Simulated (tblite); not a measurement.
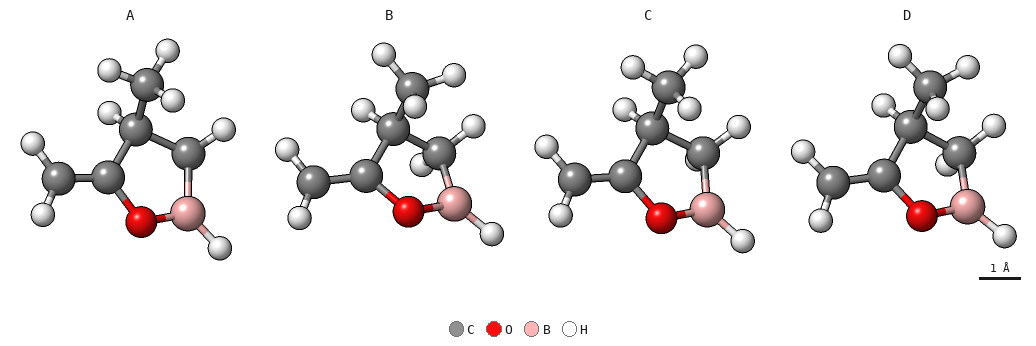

4 geometries from one relaxation of C5H9BO, in shuffled order. Style: ball-and-stick. Shown at a tilt.

The calculation used GFN2-xTB geometry optimisation, gas phase (tblite 0.8.0). 

> Put them in the order of the run, from the start to the converged end.

B, D, C, A. They are steps 0, 25, 36, 95, at +17.1 kcal/mol, +2.60 kcal/mol, +0.62 kcal/mol relative to the last. An H atom moves most after the best rigid fit: 0.96 Å. Largest moves by element: H 0.96 Å, O 0.53 Å, B 0.33 Å, C 0.24 Å. Among the contacts that change: B–O 1.483 → 1.341 Å, C–O 1.405 → 1.372 Å, B–C 1.565 → 1.593 Å, B–H 1.194 → 1.166 Å. Bond angles that change, for instance: H–C–H 124.0° → 117.6°, O–B–H 125.8° → 119.6°, C–C–O 127.7° → 121.6°. Among other motions, torsion angles change about C–C by about 45°, C–C by about 30°, C–C by about 20°. After 95 geometry steps the energy has fallen by 17.1 kcal/mol. Cost: 0.82 s on 1 thread of Arm Neoverse N1, on a shared host.
